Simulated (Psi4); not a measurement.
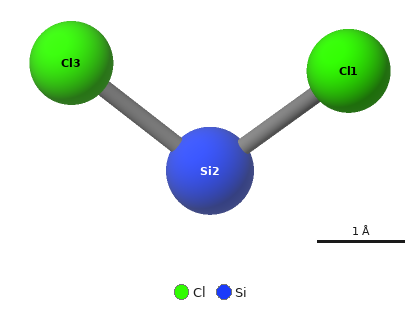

*The structure (ball-and-stick view, seen at a tilt; atoms are numbered from 1 in the order of the input).*

Bond lengths as drawn: Cl–Si 2.08 Å.

**SiCl2: excited-state calculation**

SiCl2, SMILES Cl[Si]Cl, computed with TDDFT (PBE)/def2-SVP, RKS (Psi4 1.11).

The geometry comes from this level: PBE0-D4/def2-TZVP.

**The input (job.dat)**
```python
memory 1600 mb

molecule {
  0 1
  Cl     0.55520154     3.03074276     0.63872743
  Si    -1.45527809    -0.01965315    -0.79746442
  Cl     0.90007655    -3.01108961     0.15873699
  units au
  symmetry c1
}

set basis def2-SVP
set reference rks
set puream true
set scf_type pk
set dft_radial_points 25
set dft_spherical_points 50
set save_jk true

from psi4.driver.procrouting.response.scf_response import tdscf_excitations
energy_value, wavefunction = energy('pbe', return_wfn=True)
states = tdscf_excitations(wavefunction, states=4, tda=False)
```

Run on 1 thread of AMD EPYC (Zen 3), 64 GiB of memory available, shared host.

Launch command:
```bash
psi4 job.dat job.out -n 1
```

**The program's output**
```
Psi4 1.11 release

   => Loading Basis Set <=

    Name: DEF2-SVP
    Role: ORBITAL
    Keyword: BASIS

         ---------------------------------------------------------
                                   SCF
                              RKS Reference
                        1 Threads,   1525 MiB Core
         ---------------------------------------------------------

  ==> Geometry <==

    Molecular point group: c1
    Full point group: Cs

    Geometry (in Bohr), charge = 0, multiplicity = 1:

       Center              X                  Y                   Z               Mass
    ------------   -----------------  -----------------  -----------------  -----------------
         CL           0.675000387960     3.043582978718    -0.000000000000    34.968852682000
         SI          -1.777950548806    -0.021155555352     0.000000000000    27.976926534650
         CL           0.747453826896    -3.026657418612    -0.000000000000    34.968852682000

  Running in c1 symmetry.

  Rotational constants: A =      0.48614  B =      0.09343  C =      0.07837 [cm^-1]
  Rotational constants: A =  14573.97018  B =   2800.85030  C =   2349.34852 [MHz]
  Nuclear repulsion =  168.862006363829693

  Charge       = 0
  Multiplicity = 1
  Electrons    = 48
  Nalpha       = 24
  Nbeta        = 24

  ==> Algorithm <==

  SCF Algorithm Type is PK.
  DIIS enabled.
  MOM disabled.
  Fractional occupation disabled.
  Guess Type is SAD.
  Energy threshold   = 1.00e-06
  Density threshold  = 1.00e-06
  Integral threshold = 1.00e-12

  ==> Primary Basis <==

  Basis Set: DEF2-SVP
    Blend: DEF2-SVP
    Number of shells: 24
    Number of basis functions: 54
    Number of Cartesian functions: 57
    Spherical Harmonics?: true
    Max angular momentum: 2

  ==> DFT Potential <==

   => LibXC <=

    Version 7.1.2

   => Composite Functional: PBE <=

    PBE GGA Exchange-Correlation Functional

    Deriv               =              1
    GGA                 =           TRUE
    Meta                =          FALSE

    Exchange Hybrid     =          FALSE
    MP2 Hybrid          =          FALSE

   => Exchange Functionals <=

    1.0000     XC_GGA_X_PBE

   => Correlation Functionals <=

    1.0000     XC_GGA_C_PBE

   => LibXC Density Thresholds  <==

    XC_GGA_C_PBE:  1.00E-12
    XC_GGA_X_PBE:  1.00E-15

   => Molecular Quadrature <=

    Radial Scheme          =       TREUTLER
    Pruning Scheme         =           NONE
    Nuclear Scheme         =       TREUTLER

    Blocking Scheme        =         OCTREE
    BS radius alpha        =              1
    Pruning alpha          =              1
    Radial Points          =             25
    Spherical Points       =             50
    Total Points           =           3564
    Total Blocks           =             40
    Max Points             =            208
    Max Functions          =             52
    Weights Tolerance      =       1.00E-15

  ==> Integral Setup <==

  Using in-core PK algorithm.
   Calculation information:
      Number of atoms:                   3
      Number of AO shells:              24
      Number of primitives:             54
      Number of atomic orbitals:        57
      Number of basis functions:        54

      Integral cutoff                 1.00e-12
      Number of threads:                 1

  Performing in-core PK
  Using 2206710 doubles for integral storage.
  We computed 39235 shell quartets total.
  Whereas there are 45150 unique shell quartets.

  ==> DiskJK: Disk-Based J/K Matrices <==

    J tasked:                  Yes
    K tasked:                   No
    wK tasked:                  No
    Memory [MiB]:             1139
    Schwarz Cutoff:          1E-12

  Cached 100.0% of DFT collocation blocks in 0.005 [GiB].

  Minimum eigenvalue in the overlap matrix is 2.3144146735E-02.
  Reciprocal condition number of the overlap matrix is 7.1576938789E-03.
    Using symmetric orthogonalization.

  ==> Pre-Iterations <==

  SCF Guess: Superposition of Atomic Densities via on-the-fly atomic UHF (no occupation information).

   -------------------------
    Irrep   Nso     Nmo
   -------------------------
     A         54      54
   -------------------------
    Total      54      54
   -------------------------

  ==> Iterations <==

                        Total Energy        Delta E     RMS |[F,P]|

   @RKS iter SAD: -1208.77568238996719   -1.20878e+03   0.00000e+00
   @RKS iter   1: -1208.89558116268245   -1.19899e-01   4.92122e-03 ADIIS/DIIS
   @RKS iter   2: -1208.89868202929529   -3.10087e-03   4.59979e-03 ADIIS/DIIS
   @RKS iter   3: -1208.92705146040180   -2.83694e-02   1.31575e-03 ADIIS/DIIS
   @RKS iter   4: -1208.93083558729813   -3.78413e-03   2.34248e-04 ADIIS/DIIS
   @RKS iter   5: -1208.93093083250574   -9.52452e-05   2.35189e-05 DIIS
   @RKS iter   6: -1208.93093192695869   -1.09445e-06   7.56543e-06 DIIS
   @RKS iter   7: -1208.93093202075443   -9.37957e-08   4.12099e-07 DIIS
  Energy and wave function converged.

  ==> Post-Iterations <==

   Electrons on quadrature grid:
      Ntotal   =   47.9854928461 ; deviation = -1.451e-02

    Orbital Energies [Eh]
    ---------------------

    Doubly Occupied:

       1A   -100.624964     2A   -100.624941     3A    -65.466140
       4A     -9.182420     5A     -9.182404     6A     -7.014311
       7A     -7.014294     8A     -7.009992     9A     -7.009978
      10A     -7.007524    11A     -7.007499    12A     -5.119267
      13A     -3.536070    14A     -3.534370    15A     -3.529924
      16A     -0.774013    17A     -0.747818    18A     -0.462369
      19A     -0.368977    20A     -0.328816    21A     -0.328684
      22A     -0.299045    23A     -0.280478    24A     -0.238391

    Virtual:

      25A     -0.128751    26A     -0.017537    27A     -0.003248
      28A      0.110402    29A      0.277657    30A      0.294855
      31A      0.322551    32A      0.329043    33A      0.346163
      34A      0.383660    35A      0.433882    36A      0.478089
      37A      0.553402    38A      0.616642    39A      0.690598
      40A      0.693896    41A      0.697821    42A      0.699970
      43A      0.703023    44A      0.753641    45A      0.758585
      46A      0.765421    47A      0.794066    48A      0.877520
      49A      0.892101    50A      0.913692    51A      0.937076
      52A      0.940648    53A      1.212703    54A      1.272449

    Final Occupation by Irrep:
              A
    DOCC [    24 ]
    NA   [    24 ]
    NB   [    24 ]

  @RKS Final Energy: -1208.93093202075443

   => Energetics <=

    Nuclear Repulsion Energy =            168.8620063638296926
    One-Electron Energy =               -2007.9080674813264977
    Two-Electron Energy =                 706.8596562632458244
    DFT Exchange-Correlation Energy =     -76.7445271665035165
    Empirical Dispersion Energy =           0.0000000000000000
    VV10 Nonlocal Energy =                  0.0000000000000000
    Total Energy =                      -1208.9309320207544260

Computation Completed

Properties will be evaluated at   0.000000,   0.000000,   0.000000 [a0]

Properties computed using the SCF density matrix

 Multipole Moments:

 ------------------------------------------------------------------------------------
     Multipole            Electronic (a.u.)      Nuclear  (a.u.)        Total (a.u.)
 ------------------------------------------------------------------------------------

 L = 1.  Multiply by 2.5417464519 to convert [e a0] to [Debye]
 Dipole X            :          0.4562488           -0.7095860           -0.2533372
 Dipole Y            :          0.0055655           -0.0084433           -0.0028778
 Dipole Z            :         -0.0000000            0.0000000           -0.0000000
 Magnitude           :                                                    0.2533536

 ------------------------------------------------------------------------------------

	total time  =          2 seconds =       0.03 minutes

******************************************************************************************
**********                               WARNING                                **********
**********       The names of excited state variables changed between 1.5       **********
**********     and 1.6. For a quick solution, remove the symmetry specifier     **********
**********   from the variable name. For full details, see 'Notes on Psivars'   **********
**********                        in the documentation.                         **********
******************************************************************************************

         ---------------------------------------------------------
                         TDSCF excitation energies
         ---------------------------------------------------------

  ==> Options <==

     Residual threshold  : 1.0000e-04
     Initial guess       : denominators
     Reference           : RHF
     Solver type         : RPA (Hamiltonian)

  ==> Requested Excitations <==

      4 singlet states with A symmetry

  ==> Seeking the lowest 4 singlet states with A symmetry

                        Generalized Hamiltonian Solver

  ==> Options <==

    Max number of iterations        = 60
    Eigenvector tolerance           = 1.0000e-04
    Max number of expansion vectors = 800

  => Iterations <=
                              Max[D[value]]     Max[|R|]   # vectors
  HamiltonianSolver iter   1:   2.10623e-01  1.24215e-01     16
  HamiltonianSolver iter   2:   8.79722e-03  4.65820e-02     20
  HamiltonianSolver iter   3:   5.16208e-04  8.53117e-03     28
  HamiltonianSolver iter   4:   1.14372e-05  1.58759e-03     36
  HamiltonianSolver iter   5:   3.37634e-07  5.32311e-04     44
  HamiltonianSolver iter   6:   1.57153e-08  1.58360e-04     48
  HamiltonianSolver iter   7:   1.44869e-09  4.01093e-05     50      Converged

******************************************************************************************
**********                               WARNING                                **********
**********  Length-gauge rotatory strengths are **NOT** gauge-origin invariant  **********
******************************************************************************************

                                    Excitation Energy         Total Energy        Oscillator Strength             Rotatory Strength
     #   Sym: GS->ES (Trans)        au              eV              au          au (length)    au (velocity)    au (length)    au (velocity)
    ---- -------------------- --------------- --------------- --------------- --------------- --------------- --------------- ---------------
     1        A->A (1 A)       0.13485         3.66936        -1208.79609      0.0305          0.0409         -0.0000          0.0000
     2        A->A (1 A)       0.15437         4.20059        -1208.77656      0.0000          0.0000         -0.0000          0.0000
     3        A->A (1 A)       0.19257         5.24022        -1208.73836      0.0299          0.0169         -0.0000         -0.0000
     4        A->A (1 A)       0.20679         5.62707        -1208.72414      0.0119          0.0119          0.0000          0.0000

Contributing excitations and de-excitations
Only contributions with abs(coeff) > 1.00e-01 will be printed:

Excited State    1 (1 A):   0.13485 au   337.89 nm f = 0.0305
  Sums of squares: Xssq =  1.014691e+00; Yssq =  1.469059e-02; Xssq - Yssq =  1.000000e+00
     21a  ->  25a    -0.130919 ( 1.714%)
     24a  ->  25a    -0.991736 (98.354%)
     24a  <-  25a     0.102248 ( 1.045%)

Excited State    2 (1 A):   0.15437 au   295.16 nm f = 0.0000
  Sums of squares: Xssq =  1.000166e+00; Yssq =  1.655214e-04; Xssq - Yssq =  1.000000e+00
     23a  ->  25a     0.999958 (99.992%)

Excited State    3 (1 A):   0.19257 au   236.60 nm f = 0.0299
  Sums of squares: Xssq =  1.006148e+00; Yssq =  6.147849e-03; Xssq - Yssq =  1.000000e+00
     22a  ->  25a     0.953094 (90.839%)
     23a  ->  27a    -0.135430 ( 1.834%)
     24a  ->  26a    -0.260728 ( 6.798%)

Excited State    4 (1 A):   0.20679 au   220.34 nm f = 0.0119
  Sums of squares: Xssq =  1.002595e+00; Yssq =  2.594716e-03; Xssq - Yssq =  1.000000e+00
     21a  ->  25a    -0.989142 (97.840%)
     24a  ->  25a     0.126285 ( 1.595%)

******************************************************************************************
**********                               WARNING                                **********
**********       The names of excited state variables changed between 1.5       **********
**********     and 1.6. For a quick solution, remove the symmetry specifier     **********
**********   from the variable name. For full details, see 'Notes on Psivars'   **********
**********                        in the documentation.                         **********
******************************************************************************************

    Psi4 run time: 0:00:02.82
```

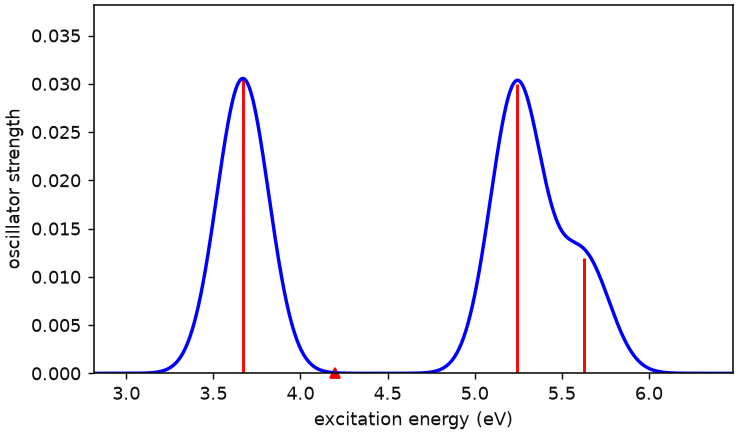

*Computed excitations as sticks (degenerate states added up, dark ones marked on the axis), with a Gaussian envelope of 0.35 eV full width at half maximum, scaled to the tallest.*

Of the 4 states the lowest lies at 3.67 eV (f = 0.031); the strongest line is at 3.67 eV, or 338 nm (f = 0.031).

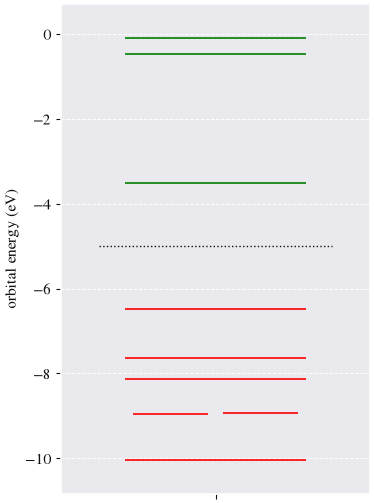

*Orbital energies near the frontier; the dotted line parts filled from empty levels, and levels within 0.02 eV of each other stand side by side.*

Highest filled −6.49 eV, lowest empty −3.50 eV, 2.99 eV apart.

**Results in brief**

```tsv
quantity	value
outcome	converged
total energy	−1208.930932 hartree
basis functions	54
HOMO	−6.49 eV
LUMO	−3.50 eV
dipole moment	0.64 D
lowest excitation	3.67 eV
wall time	5.1 s
peak memory	0.22 GiB
```

**Notes**

Settings noted for this run: grid set to [25, 50] (from [15, 26]). These settings are looser than, or depart from, a standard set-up, so the numbers are not reference values for this system.
